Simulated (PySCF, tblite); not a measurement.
# C₄H₁₁ClGeSi₂: geometry, infrared bands and NMR shifts

What infrared bands and NMR shifts should C₄H₁₁ClGeSi₂ (`ClC[SiH2][Ge@@H]1[CH]=C[SiH2][CH2]1`) show?

The runs use tblite 0.8.0 and PySCF 2.14.0, with density-fitted response routines of our own; the level of theory stands in each step. All values are computed, except where a source is named. Atoms are numbered from 0 throughout.

### Step 1. Starting geometry

19 atoms, charge 0, multiplicity 1; geometry from: force field or distance geometry start.

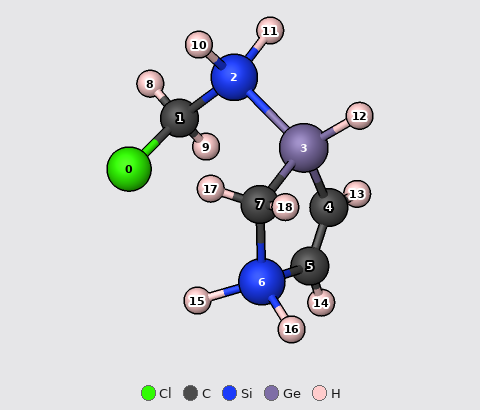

As it starts; chlorine green, carbon dark grey, silicon blue, germanium purple, hydrogen pink, atoms numbered.

### Step 2. Relaxing the molecule with GFN2-xTB

The job: settings as JSON, then the geometry in Å.

```
{"job": {"kind": "relax", "xc": "GFN2-xTB", "basis": "xTB"}, "charge": 0, "multiplicity": 1}
Cl    -1.554700    -1.159500     1.970900
C     -2.410600    -0.819800     0.432000
Si    -2.057800     0.926500    -0.099200
Ge     0.161800     1.162700    -0.681300
C      0.732800    -0.398000    -1.633600
C      1.619200    -1.174100    -1.031600
Si     2.180100    -0.629100     0.643900
C      1.300200     0.996600     0.896300
H     -3.492000    -0.961400     0.589500
H     -2.053300    -1.529000    -0.334000
H     -2.405000     1.863900     0.979300
H     -2.894600     1.226400    -1.281000
H      0.444000     2.465600    -1.440700
H      0.341100    -0.642900    -2.622600
H      1.989300    -2.076100    -1.485600
H      1.744800    -1.606400     1.671400
H      3.637100    -0.432500     0.674100
H      0.683200     0.967700     1.818300
H      2.024600     1.828600     0.926500
```

The run is started by

```sh
OMP_NUM_THREADS=1 python probes_run.py task.json out
```

One launch serves the whole session: the jobs run in the order shown.

What it wrote:

```text
step      E/eV     max force
  0    -654.14661    1.481
  1    -654.24180    0.638
  2    -654.27361    0.382
  3    -654.29799    0.410
  4    -654.31971    0.362
  5    -654.33336    0.251
  6    -654.34117    0.195
  7    -654.34698    0.178
  8    -654.35287    0.201
  9    -654.36008    0.275
 10    -654.36697    0.240
 11    -654.37202    0.184
 12    -654.37546    0.131
 13    -654.37800    0.125
 14    -654.38009    0.140
 15    -654.38209    0.116
 16    -654.38394    0.102
 17    -654.38566    0.089
 18    -654.38734    0.122
 19    -654.38892    0.133
 20    -654.39029    0.107
 21    -654.39151    0.083
 22    -654.39267    0.095
 23    -654.39379    0.085
 24    -654.39488    0.079
 25    -654.39594    0.077
 26    -654.39699    0.073
 27    -654.39797    0.075
 28    -654.39877    0.073
 29    -654.39934    0.055
 30    -654.39979    0.055
 31    -654.40025    0.048
 32    -654.40075    0.058
 33    -654.40122    0.065
 34    -654.40158    0.047
 35    -654.40190    0.044
 36    -654.40232    0.050
 37    -654.40294    0.088
 38    -654.40373    0.107
 39    -654.40445    0.081
 40    -654.40492    0.054
 41    -654.40521    0.048
 42    -654.40552    0.055
 43    -654.40599    0.073
 44    -654.40658    0.071
 45    -654.40712    0.058
 46    -654.40746    0.047
 47    -654.40769    0.042
 48    -654.40787    0.035
 49    -654.40804    0.039
 50    -654.40820    0.040
 51    -654.40836    0.041
 52    -654.40855    0.046
 53    -654.40881    0.054
 54    -654.40910    0.054
 55    -654.40939    0.040
 56    -654.40968    0.039
 57    -654.40997    0.041
 58    -654.41020    0.042
 59    -654.41038    0.033
 60    -654.41056    0.027
 61    -654.41076    0.039
 62    -654.41098    0.043
 63    -654.41119    0.034
 64    -654.41138    0.031
 65    -654.41156    0.038
 66    -654.41185    0.050
 67    -654.41211    0.042
 68    -654.41228    0.024
 69    -654.41236    0.020
 70    -654.41244    0.022
 71    -654.41255    0.032
 72    -654.41273    0.033
 73    -654.41292    0.034
 74    -654.41308    0.029
 75    -654.41326    0.043
 76    -654.41352    0.058
 77    -654.41381    0.051
 78    -654.41409    0.061
 79    -654.41433    0.041
 80    -654.41462    0.051
 81    -654.41502    0.063
 82    -654.41544    0.059
 83    -654.41583    0.045
 84    -654.41611    0.044
 85    -654.41636    0.045
 86    -654.41664    0.039
 87    -654.41696    0.039
 88    -654.41732    0.078
 89    -654.41761    0.075
 90    -654.41817    0.088
 91    -654.41868    0.057
 92    -654.41896    0.023
 93    -654.41905    0.021
 94    -654.41911    0.024
 95    -654.41918    0.027
 96    -654.41925    0.020
 97    -654.41929    0.015
 98    -654.41932    0.018
 99    -654.41935    0.016
100    -654.41941    0.016
101    -654.41947    0.020
102    -654.41954    0.019
103    -654.41960    0.020
104    -654.41967    0.020
105    -654.41973    0.015
106    -654.41979    0.016
107    -654.41983    0.013
108    -654.41988    0.016
109    -654.41994    0.020
110    -654.42001    0.020
111    -654.42008    0.018
112    -654.42017    0.026
113    -654.42026    0.026
114    -654.42035    0.020
115    -654.42043    0.020
116    -654.42051    0.024
117    -654.42059    0.025
118    -654.42070    0.026
119    -654.42077    0.018
120    -654.42080    0.010
121    -654.42081    0.010
```

Step by step: (not every step is listed)

| step | energy from step 0 (eV) | largest force (eV/Å) |
| --- | --- | --- |
| 0 | 0.0000 | 1.4814 |
| 1 | -0.0952 | 0.6385 |
| 2 | -0.1270 | 0.3820 |
| 3 | -0.1514 | 0.4097 |
| 4 | -0.1731 | 0.3616 |
| 5 | -0.1867 | 0.2513 |
| 6 | -0.1946 | 0.1953 |
| 7 | -0.2004 | 0.1778 |
| 8 | -0.2063 | 0.2014 |
| 18 | -0.2407 | 0.1216 |
| 28 | -0.2522 | 0.0727 |
| 38 | -0.2571 | 0.1072 |
| 48 | -0.2613 | 0.0352 |
| 58 | -0.2636 | 0.0419 |
| 68 | -0.2657 | 0.0245 |
| 78 | -0.2675 | 0.0608 |
| 88 | -0.2707 | 0.0777 |
| 98 | -0.2727 | 0.0181 |
| 108 | -0.2733 | 0.0158 |
| 116 | -0.2739 | 0.0238 |
| 117 | -0.2740 | 0.0249 |
| 118 | -0.2741 | 0.0260 |
| 119 | -0.2742 | 0.0175 |
| 120 | -0.2742 | 0.0100 |
| 121 | -0.2742 | 0.0097 |

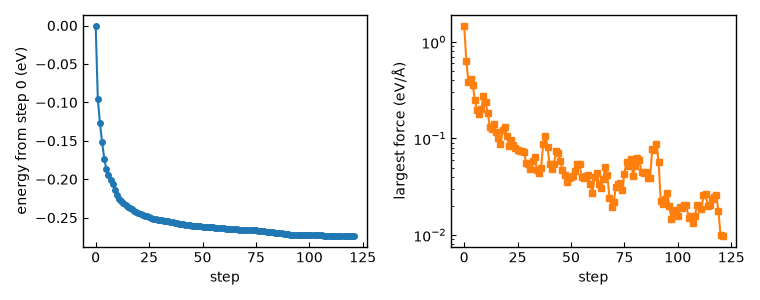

Energy and largest force along the relaxation.

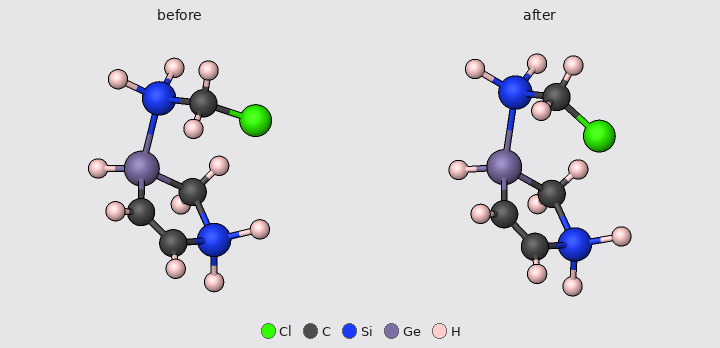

Before and after, at one scale.

Distances of close pairs at the start and the end, largest changes first:

| bond | before (Å) | after (Å) | change (Å) |
| --- | --- | --- | --- |
| C1–Si2 | 1.859 | 1.913 | +0.054 |
| Si2–Ge3 | 2.307 | 2.356 | +0.049 |
| Ge3–C4 | 1.915 | 1.963 | +0.048 |
| Ge3–C7 | 1.953 | 1.993 | +0.041 |
| Si6–C7 | 1.866 | 1.906 | +0.040 |
| C5–Si6 | 1.849 | 1.885 | +0.036 |
| C7–H17 | 1.110 | 1.087 | -0.023 |
| C7–H18 | 1.104 | 1.087 | -0.016 |

The final coordinates are the input of the step that follows.

### Step 3. Vibrational analysis with GFN2-xTB

The job: settings as JSON, then the geometry in Å.

```
{"job": {"kind": "ir", "xc": "GFN2-xTB", "basis": "xTB"}, "charge": 0, "multiplicity": 1}
Cl    -1.320767    -1.399006     1.310039
C     -2.639763    -0.775797     0.282992
Si    -2.205833     1.046141    -0.105145
Ge     0.095506     1.059267    -0.609300
C      0.777297    -0.520101    -1.555473
C      1.748203    -1.200799    -0.952474
Si     2.359935    -0.594558     0.724767
C      1.373922     1.024909     0.919385
H     -3.565910    -0.902474     0.835693
H     -2.672815    -1.407523    -0.601144
H     -2.527322     1.819738     1.098244
H     -3.106219     1.479429    -1.180880
H      0.403731     2.270760    -1.491615
H      0.384145    -0.832701    -2.516431
H      2.173461    -2.087146    -1.410079
H      2.024889    -1.557521     1.780924
H      3.810050    -0.357374     0.698313
H      0.848139     1.051999     1.870422
H      2.029550     1.892007     0.894301
```

What it wrote:

```text
mode    cm-1     km/mol
  1      31.2      0.70
  2      43.3      0.04
  3      53.5      1.20
  4      68.8      0.05
  5     107.1      0.98
  6     117.9      3.18
  7     209.0      2.36
  8     254.3      3.95
  9     280.4      6.37
 10     349.5      4.05
 11     403.2     24.76
 12     432.8     25.21
 13     461.2     21.22
 14     523.8      4.18
 15     542.2      4.98
 16     556.3     27.14
 17     572.4      8.15
 18     599.8    122.05
 19     622.9     79.84
 20     628.1     51.83
 21     670.4    146.02
 22     691.7    365.41
 23     694.9      8.22
 24     717.1    180.51
 25     722.2    115.81
 26     738.4     95.09
 27     748.3     29.49
 28     773.3    286.68
 29     776.7    323.23
 30     783.7     20.74
 31     943.7      0.39
 32     976.2      4.14
 33    1073.0     43.91
 34    1080.7      6.72
 35    1105.3      7.99
 36    1175.6      0.13
 37    1275.7      2.73
 38    1434.0      5.11
 39    1448.2      3.21
 40    1599.6      6.34
 41    1796.3    634.12
 42    2198.3    567.35
 43    2207.7    238.65
 44    2214.2    338.99
 45    2227.0    234.72
 46    2990.8     37.96
 47    2991.3     54.82
 48    2995.0      7.00
 49    3000.2      9.07
 50    3008.2      4.81
 51    3011.8    115.20
```

The strongest bands and the atoms that carry them (share of the mass-weighted mode):

| cm⁻¹ | km/mol | atoms |
| --- | --- | --- |
| 692 | 365.4 | C7 18 %, C1 15 %, H12 11 %, H17 11 % |
| 773 | 286.7 | H16 30 %, H15 28 % |
| 777 | 323.2 | Si6 22 %, H10 17 %, H11 17 %, C5 13 % |
| 1796 | 634.1 | H12 99 % |
| 2198 | 567.4 | H16 90 % |
| 2208 | 238.7 | H11 91 % |
| 2214 | 339.0 | H15 90 % |
| 2227 | 234.7 | H10 96 % |

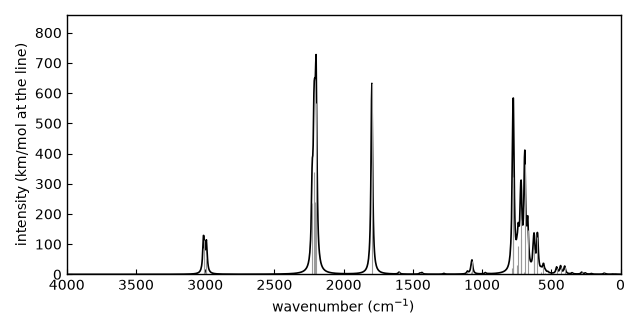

The infrared spectrum from these modes, unscaled. Lines are broadened to a width of 14 cm⁻¹ (Lorentzian).

### Step 4. Nuclear shieldings: PBE0/pcSseg-1

The job, as its differences from that of step 3:

```diff
@@ -1,2 +1,2 @@
-{"job": {"kind": "ir", "xc": "GFN2-xTB", "basis": "xTB"}, "charge": 0, "multiplicity": 1}
+{"job": {"kind": "nmr", "xc": "PBE0", "basis": "pcSseg-1"}, "charge": 0, "multiplicity": 1}
 Cl    -1.320767    -1.399006     1.310039
```

Level: GIAO PBE0/pcSseg-1 NMR shielding, non-relativistic, gas phase.

What it wrote:

```text
coarse grid: 74472 points
cycle   1  E = -3274.0024726751  dE = -5.807e-02  |g| = 9.468e-01  |ddm| = 4.137e+00
cycle   2  E = -3273.9435089782  dE =  5.896e-02  |g| = 1.021e+00  |ddm| = 1.244e+00
cycle   3  E = -3274.0921698398  dE = -1.487e-01  |g| = 1.206e-01  |ddm| = 8.522e-01
cycle   4  E = -3274.0954379204  dE = -3.268e-03  |g| = 5.232e-02  |ddm| = 1.630e-01
cycle   5  E = -3274.0960604959  dE = -6.226e-04  |g| = 1.432e-02  |ddm| = 5.286e-02
cycle   6  E = -3274.0961103776  dE = -4.988e-05  |g| = 4.041e-03  |ddm| = 1.482e-02
cycle   7  E = -3274.0961138899  dE = -3.512e-06  |g| = 1.030e-03  |ddm| = 4.290e-03
final grid: 152560 points
cycle   8  E = -3274.0960993725  dE =  1.038e-07  |g| = 1.458e-03  |ddm| = 3.858e-03
cycle   9  E = -3274.0960986197  dE =  7.528e-07  |g| = 2.316e-03  |ddm| = 3.786e-03
cycle  10  E = -3274.0960998694  dE = -1.250e-06  |g| = 2.536e-04  |ddm| = 2.180e-03
cycle  11  E = -3274.0960998846  dE = -1.523e-08  |g| = 4.506e-05  |ddm| = 2.369e-04
cycle  12  E = -3274.0960998851  dE = -4.529e-10  |g| = 6.538e-06  |ddm| = 4.983e-05
converged SCF energy = -3274.0960998851

GIAO shielding tensors (ppm)
atom      isotropic    diamagn.    paramagn.     s11        s22        s33       span
  0 Cl     888.784    1150.471    -261.686    775.353    840.275   1050.726    275.373
  1 C      156.249     253.681     -97.432    130.690    142.375    195.682     64.992
  2 Si     405.482     879.852    -474.370    352.782    412.805    450.858     98.077
  3 Ge    1441.436    2757.389   -1315.953   1238.151   1464.049   1622.109    383.958
  4 C       27.112     259.130    -232.018    -84.047      5.917    159.465    243.513
  5 C       30.065     259.349    -229.284    -81.725      7.940    163.981    245.707
  6 Si     374.707     880.010    -505.303    287.324    394.895    441.903    154.579
  7 C      199.624     255.093     -55.469    195.113    195.785    207.974     12.861
  8 H       28.518      28.636      -0.118     22.351     26.449     36.754     14.403
  9 H       28.742      31.062      -2.320     24.248     26.191     35.786     11.539
 10 H       27.403      28.507      -1.104     24.078     25.050     33.081      9.003
 11 H       27.280      28.325      -1.045     23.033     24.692     34.116     11.084
 12 H       26.890      29.882      -2.993     20.273     21.233     39.164     18.891
 13 H       24.122      32.165      -8.043     22.732     23.169     26.465      3.733
 14 H       24.305      29.741      -5.436     23.087     23.956     25.871      2.784
 15 H       26.956      29.147      -2.191     23.390     25.246     32.234      8.844
 16 H       26.891      28.305      -1.414     22.744     24.465     33.464     10.720
 17 H       31.453      31.869      -0.417     25.553     29.096     39.709     14.155
 18 H       31.601      29.995       1.605     24.615     27.688     42.499     17.883
```

Wall time 69 s (1 thread of Arm Neoverse V1, shared host); peak memory 1.1 GiB.

The references, computed at this level on geometries of the same kind, shield at (ppm): 1H TMS 31.72, 13C TMS 186.9, 29Si TMS 349.2, 73Ge GeMe4 1331, 35Cl HCl 950. Their shielding less the atom's gives the shift. The references are single molecules in the gas phase.

| atoms | environment | σ (ppm) | δ (ppm) |
| --- | --- | --- | --- |
| C4 | alkene CH | 27.1 | 159.8 |
| C5 | alkene CH | 30.1 | 156.9 |
| C1 | sp3 CH2 bonded to Cl and Si | 156.2 | 30.7 |
| C7 | sp3 CH2 bonded to Ge and Si | 199.6 | -12.7 |
| H13 | hydrogen on an alkene CH | 24.12 | 7.60 |
| H14 | hydrogen on an alkene CH | 24.30 | 7.41 |
| H12 | hydrogen on a germanium bonded to 2 C, Si, in a 5-membered ring | 26.89 | 4.83 |
| H16 | hydrogen on a silicon bonded to 2 C, in a 5-membered ring | 26.89 | 4.83 |
| H15 | hydrogen on a silicon bonded to 2 C, in a 5-membered ring | 26.96 | 4.76 |
| H11 | hydrogen on a silicon bonded to C, Ge | 27.28 | 4.44 |
| H10 | hydrogen on a silicon bonded to C, Ge | 27.40 | 4.31 |
| H8 | hydrogen on an sp3 CH2 bonded to Cl and Si | 28.52 | 3.20 |
| H9 | hydrogen on an sp3 CH2 bonded to Cl and Si | 28.74 | 2.98 |
| H17 | hydrogen on an sp3 CH2 bonded to Ge and Si | 31.45 | 0.26 |
| H18 | hydrogen on an sp3 CH2 bonded to Ge and Si | 31.60 | 0.12 |
| Cl0 | chlorine bonded to C | 889 | 61 |
| Si6 | silicon bonded to 2 C, 2 H, in a 5-membered ring | 374.7 | -25.5 |
| Si2 | silicon bonded to C, Ge, 2 H | 405.5 | -56.3 |
| Ge3 | germanium bonded to 2 C, Si, H, in a 5-membered ring | 1441 | -110 |

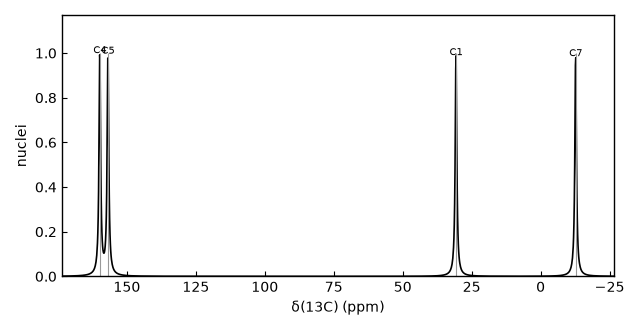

13C lines at the computed shifts, without couplings. Lines are broadened to a width of 0.69 ppm (Lorentzian).

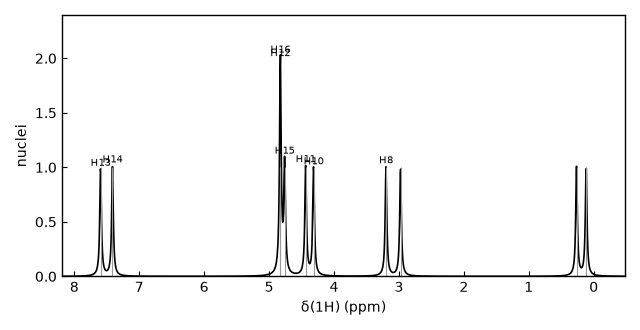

1H lines at the computed shifts, without couplings. Lines are broadened to a width of 0.03 ppm (Lorentzian).

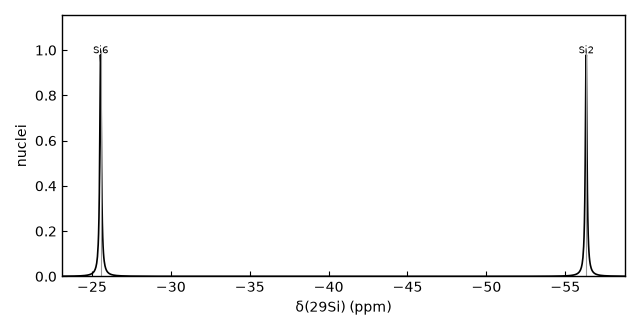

29Si lines at the computed shifts, without couplings. Lines are broadened to a width of 0.12 ppm (Lorentzian).

The run also stored atomic charges by several schemes (e):

| atoms | Mulliken | IAO | Hirshfeld | ESP fit |
| --- | --- | --- | --- | --- |
| Cl0 | -0.16 | -0.09 | -0.03 | -0.15 |
| C1 | -0.48 | -0.52 | -0.13 | -0.33 |
| Si2 | 0.55 | 0.48 | 0.24 | 0.30 |
| Ge3 | 0.19 | 0.49 | 0.26 | 0.23 |
| C4 | -0.37 | -0.35 | -0.13 | -0.20 |
| C5 | -0.36 | -0.41 | -0.14 | -0.28 |
| Si6 | 0.73 | 0.75 | 0.32 | 0.42 |
| C7 | -0.77 | -0.77 | -0.24 | -0.37 |

Hirshfeld charges:

Cl0 -0.03; C1 -0.13; Si2 0.24; Ge3 0.26; C4 -0.13; C5 -0.14; Si6 0.32; C7 -0.24; H8 0.05; H9 0.05; H10 -0.07; H11 -0.08; H12 -0.08; H13 0.04; H14 0.04; H15 -0.08; H16 -0.08; H17 0.03; H18 0.04

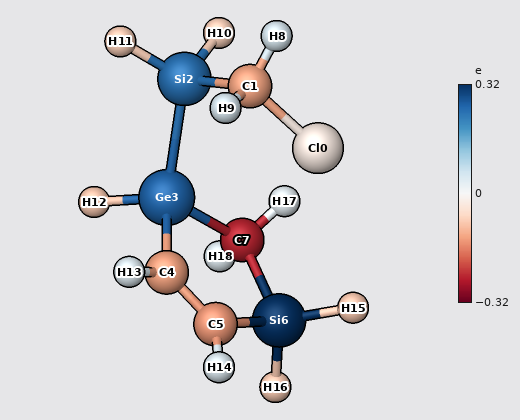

Hirshfeld charges, as colours on the atoms.

Mayer bond orders: Cl0–C1 0.95, C1–Si2 0.85, Si2–Ge3 0.89, Ge3–C4 0.88, C4–C5 1.89, C5–Si6 0.89, Si6–C7 0.88, C7–Ge3 0.97.

Ring of atoms Ge3, C4, C5, Si6, C7: NICS(0) -3.3, NICS(1) -3.3, NICS(1)zz -4.7 ppm (means of both faces).

Orbitals, density, ELF and potential are computed afterwards from the orbital file.

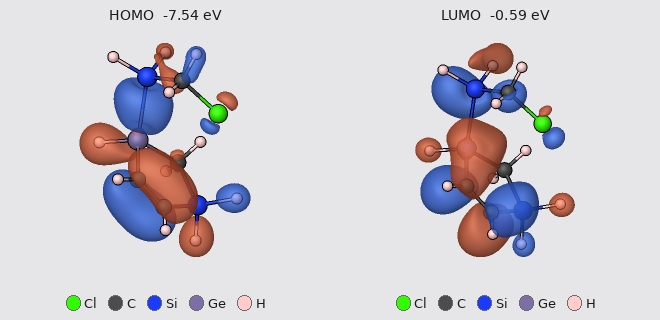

PBE0/pcSseg-1 orbitals near the gap, drawn at the value that encloses 70 % of each; the two colours are the two signs.

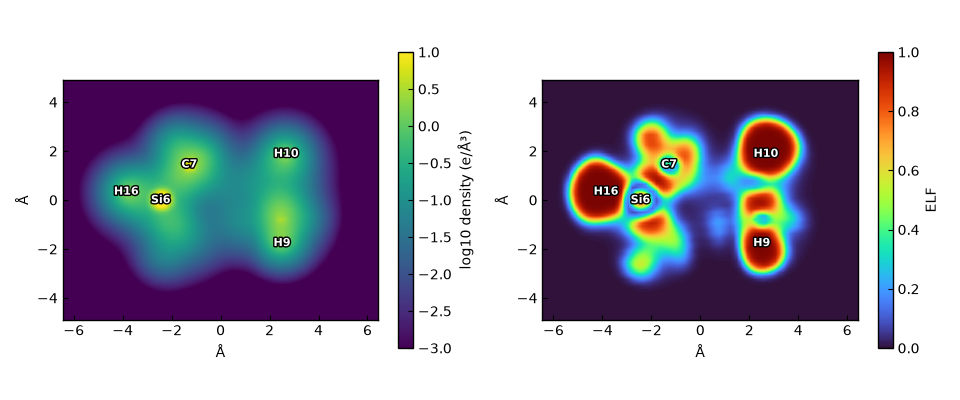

Density (left) and ELF (right) in a plane through or near 5 of the atoms.

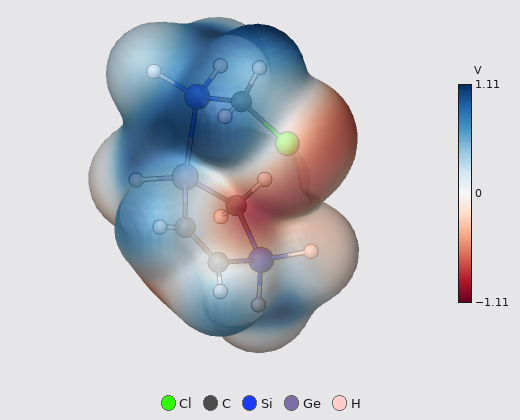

The potential that a unit positive charge feels on the 0.002 e/bohr³ surface, from -0.72 V near Cl0 to 1.11 V near H9.

### Step 5. Summary of results

```
                                 quantity                                                                 value
strongest single infrared mode (GFN2-xTB)                                                 1796 cm⁻¹, 634 km/mol
             zero-point energy (GFN2-xTB)                                                         78.5 kcal/mol
   13C shifts against TMS (PBE0/pcSseg-1)                                         159.8, 156.9, 30.7, -12.7 ppm
    1H shifts against TMS (PBE0/pcSseg-1)  7.60, 7.41, 4.83, 4.83, 4.76, 4.44, 4.31, 3.20, 2.98, 0.26, 0.12 ppm
  35Cl shifts against HCl (PBE0/pcSseg-1)                                                                61 ppm
  29Si shifts against TMS (PBE0/pcSseg-1)                                                      -25.5, -56.3 ppm
73Ge shifts against GeMe4 (PBE0/pcSseg-1)                                                              -110 ppm
    surface potential, least and greatest                                                    -0.72 V and 1.11 V
```

In words: The optimisation took 121 steps and gained 0.274 eV; among the close pairs (by a distance rule), C1–Si2 changed most, from 1.859 to 1.913 Å. No mode is imaginary among the 51: a minimum at this level. The strongest single mode, at 1796 cm⁻¹, moves mainly H12. GFN2-xTB is a fitted tight-binding method: band positions and strengths are rough. Its intensities can rank the bands wrongly. At PBE0/pcSseg-1: Shielding is most anisotropic at Ge3 (span 384 ppm, paramagnetic term -1316 ppm). By nearest atom (PBE0/pcSseg-1), the HOMO sits on C4, C5 about 25 % each; Si2 10 % and the LUMO on C4, C5 about 22 % each; Si2 8 %. Spin-orbit coupling is left out, which matters for shieldings and couplings at and beside the heavy atoms.
